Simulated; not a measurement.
Nudged elastic band of AlH4F

System: AlH4F.
Method: RKS B3LYP-D4/def2-SVP.

One setting was made poor on purpose. It belongs to a series of runs on one base structure; here: band between the two ends.

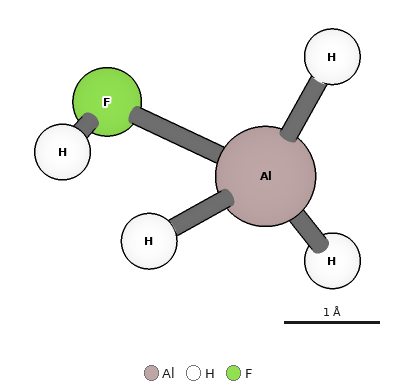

Figure 1. The input geometry (ball-and-stick view, seen at a tilt). Sticks mark near contacts. Bond lengths as drawn: Al–F 2.08 Å, Al–H 1.58 to 1.63 Å and F–H 0.96 Å.

**Input**
```yaml
crystal:
  periodic: [false, false, false]
  atoms:
    - { symbol: Al, position_ang: [0.006513, -0.003554, 0.041536] }
    - { symbol: H, position_ang: [0.015015, 0.27583, 1.646838] }
    - { symbol: H, position_ang: [1.384953, 0.144005, -0.722155] }
    - { symbol: H, position_ang: [-1.389366, 0.079392, -0.700021] }
    - { symbol: F, position_ang: [0.057127, -1.930483, 0.820709] }
    - { symbol: H, position_ang: [0.05356, -1.463691, 1.655093] }
basis:
  gaussian: { orbitals: def2-SVP }
hamiltonian:
  xc: b3lyp
  dispersion: d4
neb:
  order_check: false
  images: 7
  f_tol: 0.03
  max_iterations: 60
  initial_path: linear
  final_atoms:
    - { symbol: Al, position_ang: [0.01641302, -0.54394237, -0.29154797] }
    - { symbol: H, position_ang: [0.01923336, 0.15597462, 1.97670837] }
    - { symbol: H, position_ang: [1.39991902, 0.16581728, -0.54906523] }
    - { symbol: H, position_ang: [-1.40225391, 0.10171301, -0.52537843] }
    - { symbol: F, position_ang: [0.05702838, -2.1725904, 0.10241534] }
    - { symbol: H, position_ang: [0.03746214, -0.60547315, 2.02886793] }
```

Machine: 1 thread of Intel Xeon @ 2.50GHz (Skylake/Cascade Lake), 32 GiB of memory available, shared host.

Launched with:
```bash
dft run input.yaml --threads 1 --pin off --max-ram 2048MiB --backend cpu --events-out ev --progress --plain --runs-dir out
```

**The program's output**
```
Engine: dft, x86_64-unknown-linux-gnu
Functional definition: B3LYP
  parameter a0 = 0.2
  parameter ax = 0.72
  parameter ac = 0.81
  exchange = (1 - a0 - ax)*slater_x + ax*b88_x + a0*exact_x
  correlation = (1 - ac)*vwn_rpa_c + ac*lyp_c
534 factors; integrals over basis functions are off by at most 3.8e-4 eV
mean field evaluation 1: about -9373.7816 eV, gradient 2.4e1 eV
mean field evaluation 2: about -9373.6141 eV, gradient 3.0e1 eV
mean field evaluation 4: about -9374.9324 eV, gradient 1.9e-1 eV
mean field evaluation 8: about -9374.9283 eV, gradient 3.1e-3 eV
mean field -9374.92833610 eV, -344.5222617970 hartree, gradient 1.5e-5 eV, S^2 0.000000; 0 other end points of the search recorded, 0 dependent functions left out
the calculation of the forces begins
reference -9374.92855672 eV, -344.5222699046 hartree; 13, 13 occupied and 39, 39 virtual orbitals, 534 factors
535 factors; integrals over basis functions are off by at most 1.6e-3 eV
mean field evaluation 16: about -9376.1981 eV, gradient 2.8e0 eV
mean field -9376.22136529 eV, -344.5697797432 hartree, gradient 2.2e-5 eV, S^2 0.000000; 0 other end points of the search recorded, 0 dependent functions left out
[... from here on the field's lines of each further geometry are left out, up to the last ...]
NEB iter   1: max|band force component| = 3.707e0 eV/Å  barrier→ = 0.9514 eV  barrier← = 2.2468 eV  Δτ_max = 0.2000 Å  (183 SCF iters)
NEB iter   2: max|band force component| = 3.540e0 eV/Å  barrier→ = 0.2015 eV  barrier← = 1.4969 eV  Δτ_max = 0.2000 Å  (161 SCF iters)
NEB iter   3: max|band force component| = 4.257e0 eV/Å  barrier→ = 0.3234 eV  barrier← = 1.6188 eV  Δτ_max = 0.1015 Å  (158 SCF iters)
NEB iter   4: max|band force component| = 8.330e-1 eV/Å  barrier→ = 0.0324 eV  barrier← = 1.3278 eV  Δτ_max = 0.1040 Å  (146 SCF iters)
NEB iter   5: max|band force component| = 3.929e-1 eV/Å  barrier→ = 0.0174 eV  barrier← = 1.3128 eV  CI = image 2  Δτ_max = 0.0653 Å  (148 SCF iters)
NEB iter   6: max|band force component| = 2.011e-1 eV/Å  barrier→ = 0.0125 eV  barrier← = 1.3079 eV  CI = image 2  Δτ_max = 0.0325 Å  (140 SCF iters)
NEB iter   7: max|band force component| = 9.789e-2 eV/Å  barrier→ = 0.0149 eV  barrier← = 1.3103 eV  CI = image 2  Δτ_max = 0.0195 Å  (139 SCF iters)
NEB iter   8: max|band force component| = 5.217e-2 eV/Å  barrier→ = 0.0137 eV  barrier← = 1.3091 eV  CI = image 2  Δτ_max = 0.0083 Å  (126 SCF iters)
NEB iter   9: max|band force component| = 3.895e-2 eV/Å  barrier→ = 0.0138 eV  barrier← = 1.3092 eV  CI = image 2  Δτ_max = 0.0047 Å  (125 SCF iters)
the calculation of the forces begins
reference -9376.20279619 eV, -344.5690973416 hartree; 13, 13 occupied and 39, 39 virtual orbitals, 535 factors
534 factors; integrals over basis functions are off by at most 1.1e-3 eV
mean field evaluation 544: about -9374.9134 eV, gradient 4.9e-4 eV
mean field -9374.91343566 eV, -344.5217142159 hartree, gradient 1.8e-5 eV, S^2 0.000000; 1 other end points of the search recorded, 0 dependent functions left out
the calculation of the forces begins
reference -9374.91365724 eV, -344.5217223587 hartree; 13, 13 occupied and 39, 39 virtual orbitals, 534 factors
NEB iter  10: max|band force component| = 1.870e-2 eV/Å  barrier→ = 0.0139 eV  barrier← = 1.3093 eV  CI = image 2  Δτ_max = 0.0000 Å  (259 SCF iters)
```

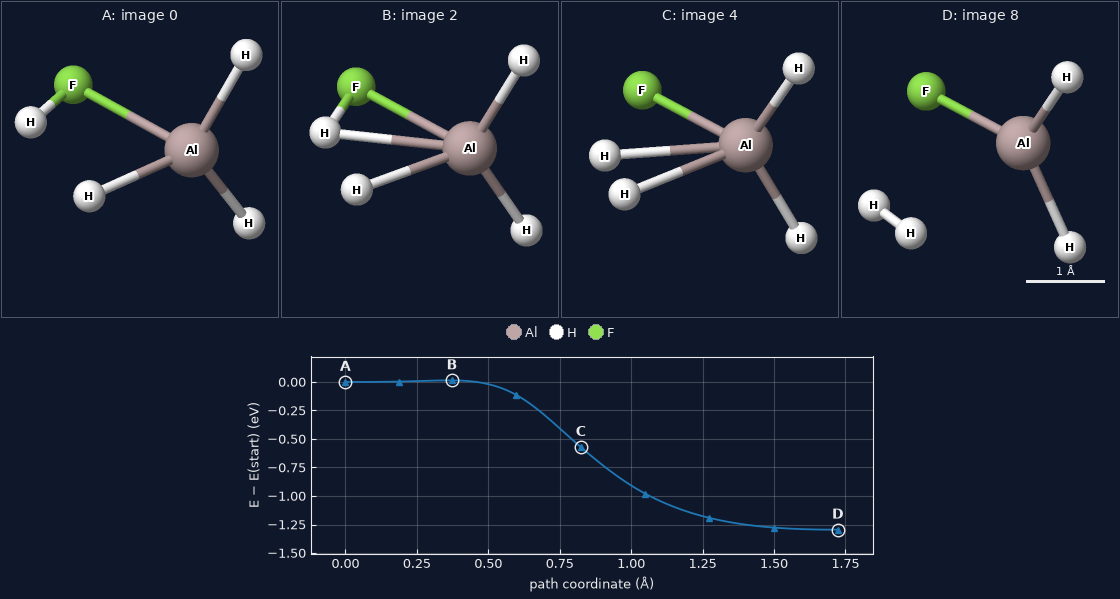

Figure 2. Images of the last band (counted from 0; ball-and-stick, seen at a tilt) above the energy along the path; the line is a cubic interpolation that uses the forces. The highest image is number 2, 0.014 eV above the start and 1.309 eV above the end (the climbing image); the end lies 1.295 eV below the start. The path is 1.72 Å long. The band converged in 10 iterations.

```
Total energy: -9375.00549328 eV, -344.5250972710 hartree
Atom 0 at     0.009227    -0.117230     0.002975 Å, force    -0.001807    -0.000730    -0.003756 eV/Å
Atom 1 at     0.016999     0.080206     1.682664 Å, force     0.001970     0.002526     0.000771 eV/Å
Atom 2 at     1.399655     0.152124    -0.690714 Å, force     0.001851     0.001444     0.003941 eV/Å
Atom 3 at    -1.403897     0.089886    -0.666013 Å, force    -0.000554    -0.001825     0.002153 eV/Å
Atom 4 at     0.059100    -1.913807     0.833771 Å, force    -0.002763    -0.017261    -0.013960 eV/Å
Atom 5 at     0.046718    -1.189679     1.579318 Å, force     0.001303     0.015846     0.010851 eV/Å
Dipole moment:     0.001986    -0.029871     0.145180 e Å
this run last wrote the band of iteration 10 to [file]
```

**The last band as extended XYZ (Å, eV, eV/Å)**
```
6
Properties=species:S:1:pos:R:3:forces:R:3 image=0 energy=-9375.01913
Al    0.0065   -0.0036    0.0415    0.0028   0.0001  -0.0228
H     0.0150    0.2758    1.6468   -0.0032  -0.0037   0.0053
H     1.3850    0.1440   -0.7222    0.0022   0.0005   0.0056
H    -1.3894    0.0794   -0.7000   -0.0021   0.0012   0.0088
F     0.0571   -1.9305    0.8207   -0.0004  -0.0038  -0.0013
H     0.0536   -1.4637    1.6551    0.0007   0.0057   0.0045
6
Properties=species:S:1:pos:R:3:forces:R:3 image=1 energy=-9375.01555
Al    0.0077   -0.0506    0.0236   -0.0007   0.0187   0.0069
H     0.0159    0.1748    1.6598   -0.0001   0.0277  -0.0075
H     1.3937    0.1475   -0.7084   -0.0011  -0.0015  -0.0046
H    -1.3980    0.0843   -0.6847    0.0015  -0.0026  -0.0050
F     0.0583   -1.9293    0.8397   -0.0009  -0.0051  -0.0019
H     0.0504   -1.3252    1.6121    0.0014  -0.0372   0.0120
6
Properties=species:S:1:pos:R:3:forces:R:3 image=2 energy=-9375.00527
Al    0.0092   -0.1172    0.0030   -0.0018  -0.0007  -0.0038
H     0.0170    0.0802    1.6827    0.0020   0.0025   0.0008
H     1.3997    0.1521   -0.6907    0.0019   0.0014   0.0039
H    -1.4039    0.0899   -0.6660   -0.0006  -0.0018   0.0022
F     0.0591   -1.9138    0.8338   -0.0028  -0.0173  -0.0140
H     0.0467   -1.1897    1.5793    0.0013   0.0158   0.0109
6
Properties=species:S:1:pos:R:3:forces:R:3 image=3 energy=-9375.13309
Al    0.0112   -0.2138   -0.0281    0.0120  -0.6201  -0.2017
H     0.0192   -0.0032    1.7250    0.0157  -0.5084   0.2584
H     1.3988    0.1639   -0.6739   -0.0023   0.0571   0.0982
H    -1.4034    0.1012   -0.6490    0.0031   0.0535   0.0974
F     0.0587   -1.9156    0.7632   -0.0060  -0.0065  -0.4270
H     0.0433   -1.0309    1.6047   -0.0224   1.0244   0.1747
6
Properties=species:S:1:pos:R:3:forces:R:3 image=4 energy=-9375.59001
Al    0.0136   -0.3175   -0.0745    0.0193  -1.0067  -0.4440
H     0.0196   -0.0290    1.7711    0.0130  -0.3329   0.4877
H     1.3975    0.1650   -0.6601   -0.0210   0.0875   0.1700
H    -1.4004    0.1034   -0.6359    0.0219   0.0845   0.1697
F     0.0579   -1.9377    0.6722   -0.0040  -0.2398  -0.9964
H     0.0397   -0.8827    1.6693   -0.0292   1.4073   0.6131
6
Properties=species:S:1:pos:R:3:forces:R:3 image=5 energy=-9375.99779
Al    0.0155   -0.4205   -0.1412    0.0101  -0.5688  -0.3874
H     0.0187    0.0207    1.8251   -0.0007   0.1748   0.3708
H     1.3949    0.1541   -0.6486   -0.0157   0.0404   0.1300
H    -1.3973    0.0919   -0.6237    0.0176   0.0376   0.1296
F     0.0585   -1.9824    0.5786   -0.0004  -0.2936  -0.7048
H     0.0375   -0.7623    1.7518   -0.0108   0.6096   0.4619
6
Properties=species:S:1:pos:R:3:forces:R:3 image=6 energy=-9376.21106
Al    0.0168   -0.5037   -0.2068    0.0025  -0.1885  -0.1727
H     0.0177    0.1124    1.8729   -0.0024   0.1674   0.1599
H     1.3946    0.1290   -0.6405   -0.0007  -0.0015   0.0591
H    -1.3961    0.0661   -0.6146    0.0027  -0.0036   0.0582
F     0.0589   -2.0469    0.4877    0.0004  -0.1835  -0.3363
H     0.0358   -0.6554    1.8432   -0.0024   0.2098   0.2318
6
Properties=species:S:1:pos:R:3:forces:R:3 image=7 energy=-9376.29612
Al    0.0178   -0.5735   -0.2542    0.0001  -0.0425  -0.0418
H     0.0164    0.2257    1.8987   -0.0010   0.0599   0.0390
H     1.3981    0.0854   -0.6362    0.0026  -0.0083   0.0189
H    -1.3974    0.0219   -0.6115   -0.0017  -0.0089   0.0181
F     0.0589   -2.1206    0.4030    0.0003  -0.0650  -0.1149
H     0.0340   -0.5374    1.9422   -0.0003   0.0648   0.0808
6
Properties=species:S:1:pos:R:3:forces:R:3 image=8 energy=-9376.31453
Al    0.0188   -0.6350   -0.2785    0.0000  -0.0011  -0.0007
H     0.0140    0.3369    1.8872    0.0000   0.0002  -0.0009
H     1.4025    0.0397   -0.6168    0.0003   0.0002   0.0001
H    -1.3997   -0.0245   -0.5937   -0.0003   0.0002   0.0001
F     0.0596   -2.2032    0.3117    0.0000   0.0013   0.0002
H     0.0327   -0.4124    2.0321    0.0000  -0.0008   0.0011
```

**Results in brief**

```json
{"quantity": "outcome", "value": "converged"}
{"quantity": "highest image above the start", "value": "0.014 eV"}
{"quantity": "highest image above the end", "value": "1.309 eV"}
{"quantity": "wall time", "value": "97 s"}
{"quantity": "peak memory", "value": "0.12 GiB"}
```

**Remarks**

A deliberately poor setting: straight start. Whether the highest image is a saddle point, and of what order, was not checked.
